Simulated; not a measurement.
**CH2BN− (SMILES [BH2-]C#N): methods side by side**

CH2BN− has 5 atoms, charge -1, and is taken as a doublet. As SMILES, `[BH2-]C#N`. The coordinates come from a GFN2-xTB relaxation.

```xyz
5

B    -0.4793    0.2013   -0.2464
C     0.7401   -0.3109    0.3812
N     1.7294   -0.7275    0.8900
H    -0.8894   -0.2717   -1.2810
H    -1.1008    1.1089    0.2562
```

Each level gives the energy change with the B1–C2 bond stretched from 1.464 to 1.830 Å (eV). The values are calculated.

```json
{"level": "UHF/STO-3G", "kind": "Hartree–Fock", "program": "unnamed code", "value (eV)": "1.18", "less FCI/STO-3G": "+0.35", "CPU time (all runs)": "0.21 s"}
{"level": "USVWN5/STO-3G", "kind": "LDA", "program": "unnamed code", "value (eV)": "1.29", "less FCI/STO-3G": "+0.46", "CPU time (all runs)": "1.8 s"}
{"level": "U-revPBE/STO-3G", "kind": "GGA", "program": "unnamed code", "value (eV)": "1.05", "less FCI/STO-3G": "+0.22", "CPU time (all runs)": "3 s"}
{"level": "UBHLYP/STO-3G", "kind": "global hybrid", "program": "unnamed code", "value (eV)": "1.21", "less FCI/STO-3G": "+0.38", "CPU time (all runs)": "3.1 s"}
{"level": "UHSE06/STO-3G", "kind": "range-separated hybrid", "program": "unnamed code", "value (eV)": "1.21", "less FCI/STO-3G": "+0.38", "CPU time (all runs)": "4.2 s"}
{"level": "UB2PLYP/STO-3G", "kind": "double hybrid", "program": "unnamed code", "value (eV)": "0.99", "less FCI/STO-3G": "+0.16", "CPU time (all runs)": "3.6 s"}
{"level": "RPA@PBE/STO-3G", "kind": "RPA", "program": "unnamed code", "value (eV)": "0.82", "less FCI/STO-3G": "-0.01", "CPU time (all runs)": "3.4 s"}
{"level": "UCCSDT(Q)/STO-3G", "kind": "coupled cluster or CI", "program": "unnamed code", "value (eV)": "0.83", "less FCI/STO-3G": "0.00", "CPU time (all runs)": "3.2 s"}
{"level": "UCCSDT/STO-3G", "kind": "coupled cluster or CI", "program": "unnamed code", "value (eV)": "0.84", "less FCI/STO-3G": "+0.01", "CPU time (all runs)": "2.4 s"}
{"level": "FCI/STO-3G", "kind": "exact in the basis", "program": "unnamed code", "value (eV)": "0.83", "less FCI/STO-3G": "0.00", "CPU time (all runs)": "5.4 min"}
```

FCI/STO-3G is exact within its basis and frozen core, so for wave-function methods in that basis the difference is their error; functionals converge differently with the basis, so for them it is only a difference. Sets without diffuse functions describe the anion poorly. The first shape isn't each level's own minimum. The values span 0.82 to 1.29 eV. Spin contamination of the reference (⟨S²⟩ at least 0.1 too high) touches UHF/STO-3G, UCCSDT(Q)/STO-3G, UCCSDT/STO-3G. All rows use very small basis sets, so none should be taken for the real molecule's value. CPU times are rough (shared hosts).

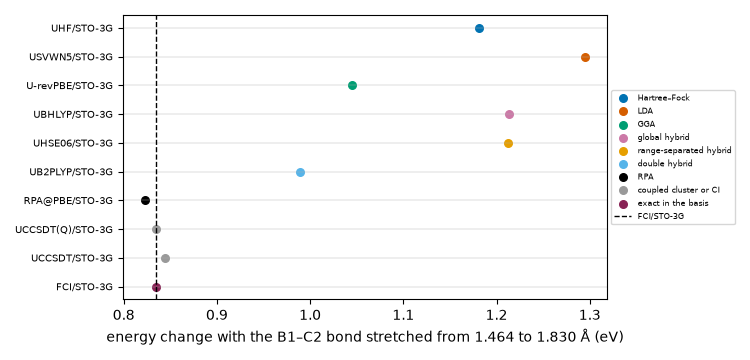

The values of the table, level by level.

Hardware for the timed runs behind this: one thread of Arm Neoverse V1. The machines were shared, and the program was a development build.
